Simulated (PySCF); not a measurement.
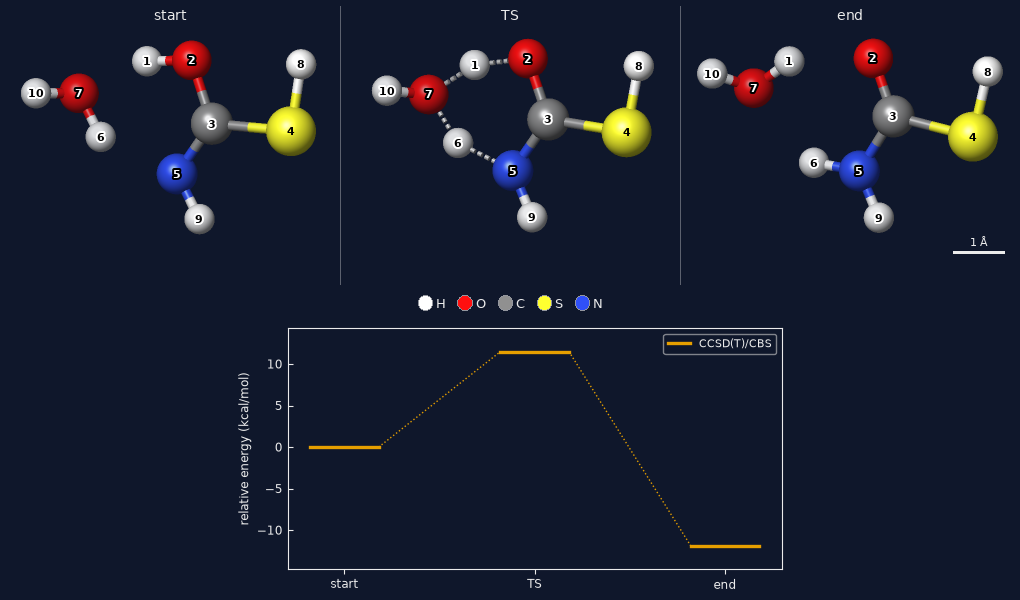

A reaction step of CH₅NO₂S, with its energy diagram. The picture is a ball-and-stick view, seen at a tilt. Dashed sticks mark bonds that form or break.

Stationary points at PBE0-D4/def2-TZVP, single-point energies with CCSD(T)/CBS (def2-TZVPP where no basis is named; PySCF 2.14.0). The energies are electronic, without zero-point or thermal terms, and both ends are the minima reached downhill from the saddle, with any fragments still in contact. CCSD(T)/CBS stands for a frozen-core estimate: MP2 correlation extrapolated from def2-TZVPP and def2-QZVPP, CCSD(T) minus MP2 from the smaller set.

Describe the step and its energetics.

From the start over the saddle to the end, bonds form: H1–O7 (1.69 → 1.22 → 0.97 Å), N5–H6 (1.86 → 1.34 → 1.02 Å). Bonds break: H1–O2 (1.00 → 1.21 → 1.91 Å), H6–O7 (0.98 → 1.16 → 1.98 Å). The saddle has one imaginary mode, 1450i cm⁻¹. With CCSD(T)/CBS the barrier is 11.5 kcal/mol from the start and 23.4 kcal/mol from the end, and the end lies 11.9 kcal/mol below the start.

Run times: 3 of the runs behind this (PBE0-D4/def2-TZVP vibrational analysis; inputs of 10 atoms) took 6.6 to 6.7 min of wall time each, on 4 threads of Arm Neoverse V2. The hosts were shared, so the times are rough.
